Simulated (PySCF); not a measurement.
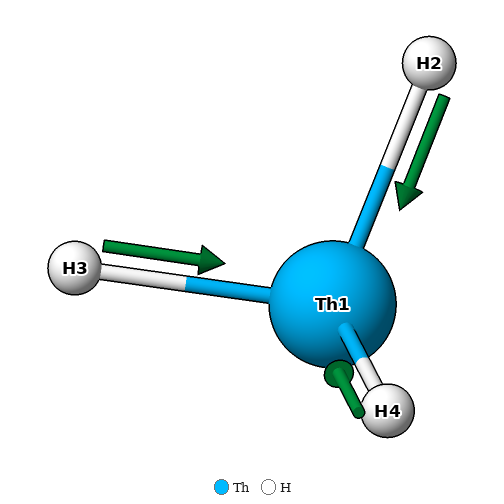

The arrows show one normal mode. Charge +1, singlet. Harmonic vibrations computed with RKS-based PBE0, Th Stuttgart RSC 1997 with ECP60, H def2-TZVP; scalar-relativistic core potentials; density fitting (PySCF 2.14.0) at a stationary point of the same level.

### What kind of motion is it?

Mostly in-phase stretching of 3 Th–H bonds.

### Estimate its harmonic wavenumber.

1718 cm⁻¹, symmetry a1 in C3v, infrared intensity 97 km/mol; it is mode 6 of 6 counted from the lowest.

The search tried a few shapes and spins; others may lie lower.

Time and hardware: the PySCF run behind this (4 atoms in its input) took 15 s (wall time) on 4 threads (processor not recorded).
